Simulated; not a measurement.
# Calculations on SiH4TeSO2

Part 1: Relaxation

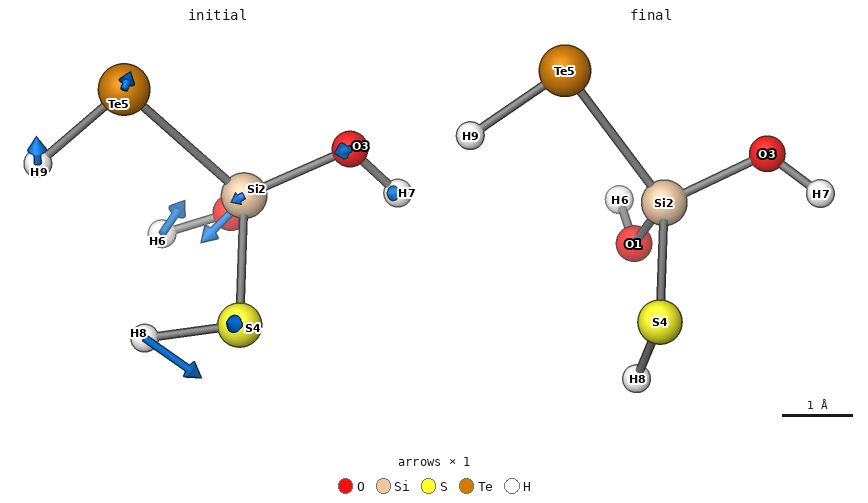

The structure of SiH4TeSO2 before (left) and after (right) a relaxation, at one scale. The blue arrows give the displacements, at their true length.

The picture is a ball-and-stick view, seen face on.

The run was meant to prepare an end point of a later path (torsion) calculation, from a guessed geometry; whether the relaxed structure still is that end point isn't judged here.

Theory: RKS BHLYP-D4/def2-SVP. Settings: no spin polarisation; force threshold 0.015 eV/Å; at most 40 steps.

### What changed between the two?

The largest move after the best rigid fit is that of H8, 1.06 Å. Largest moves by element: H 1.06 Å, O 0.66 Å, S 0.36 Å, Te 0.32 Å, Si 0.23 Å. Among the contacts that change: S4–H8 1.442 → 1.342 Å, O1–H6 1.041 → 0.955 Å, O3–H7 1.011 → 0.955 Å, O1–Si2 1.689 → 1.645 Å. Among the angles between lasting bonds that change: Si2–O1–H6 104.3° → 117.5°, Si2–O3–H7 108.0° → 117.8°, O3–Si2–Te5 109.5° → 100.8°. Among other motions, groups turn about O1–Si2 by about 100°, Si2–S4 by about 65°, Si2–O3 by about 20°. The energy falls by 17.3 kcal/mol in 17 accepted moves (21 points after the start). The largest force component goes from 3.7 to 0.014 eV/Å. The line search rejected the trial steps at points 6, 10, 13, 15 of the run, counted from 0.

Part 2: Relaxation

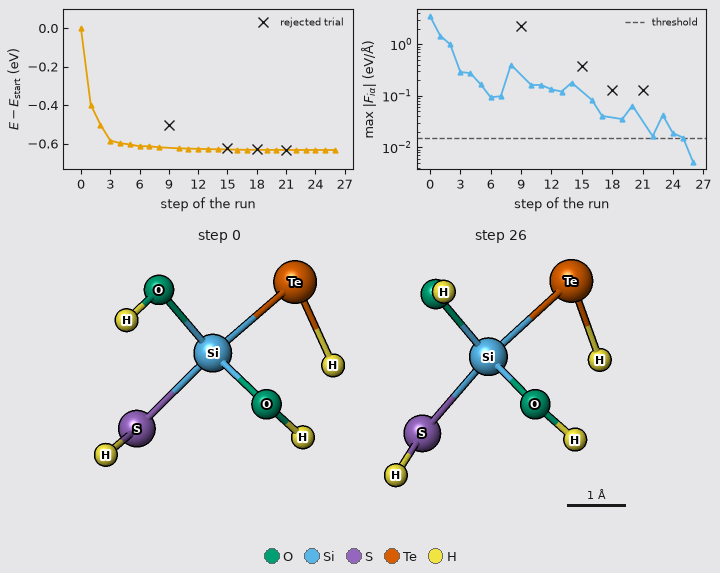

First and last geometry of a relaxation of SiH₄TeSO₂, with the history of the run. A ball-and-stick model, seen from a free direction.

The run was meant to prepare an end point of a later path (torsion) calculation, from a guessed geometry; whether the relaxed structure still is that end point isn't judged here.

Method: RKS BHLYP-D4/def2-SVP. Set-up: no spin polarisation; force threshold 0.015 eV/Å; at most 40 steps.

Did the run converge, and what did it change?

It converged. After 22 accepted moves (26 points after the start) the energy has fallen by 0.633 eV. Largest force component: 3.5 eV/Å at the start, 0.0052 eV/Å at the end. The line search rejected the trial steps at points 9, 15, 18, 21 of the run, counted from 0. An H atom moves most after the best rigid fit: 0.83 Å. Largest moves by element: H 0.83 Å, O 0.23 Å, S 0.22 Å, Si 0.11 Å, Te 0.10 Å. Near-neighbour distances that change, for instance: H–S 1.442 → 1.344 Å, H–O 1.041 → 0.953 Å, H–O 1.011 → 0.955 Å, O–Si 1.685 → 1.638 Å. Bond angles that change, for instance: Si–O–H 104.3° → 119.7°, Si–O–H 108.0° → 116.3°, O–Si–S 108.0° → 113.5°. Among other motions, groups turn about O–Si by about 65°. The run took 3.7 min on 2 threads of Intel(R) Xeon(R) Processor @ 2.50GHz (Skylake/Cascade Lake) (shared host), peak memory 0.3 GiB.

Part 3: Path

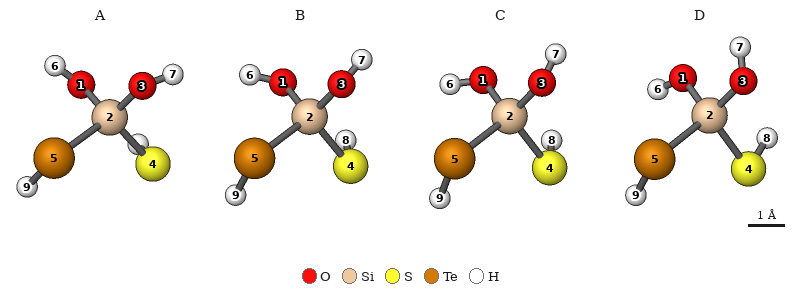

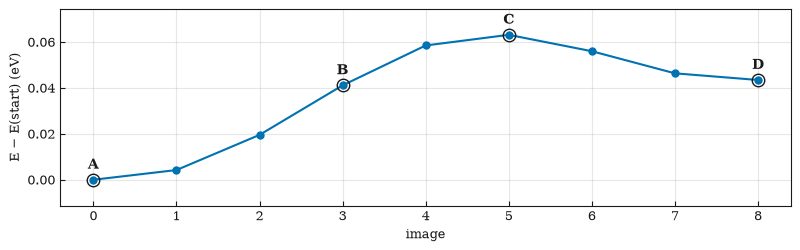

A nudged-elastic-band calculation for SiH4TeSO2. Images are numbered from 0 (start) to 8 (end). Frames A to D are images 0, 3, 5, 8. A ball-and-stick model, seen from a free direction.

Method: RKS BHLYP-D4/def2-SVP. Run with 7 movable images; climbing image; force threshold 0.05 eV/Å; iteration limit 50; starting path by image-dependent pair potential.

Question: Describe the mechanism and the energy profile.

Answer: The energy climbs by 0.063 eV to image 5 and then falls by 0.020 eV, so the end point sits at +0.043 eV. The motion is a rotation about the Si2–S4 bond by about 45°, with a turn of about 100° about O1–Si2, with a turn of about 85° about Si2–O3. No bond forms or breaks between the ends. Bond angles that change up to the highest image, for instance: O1–Si2–O3 113.7° → 107.4°, S4–Si2–Te5 115.3° → 109.1°. The band is converged. At the top, the vibrational analysis gives one imaginary mode (187i cm⁻¹), as a transition state must have.
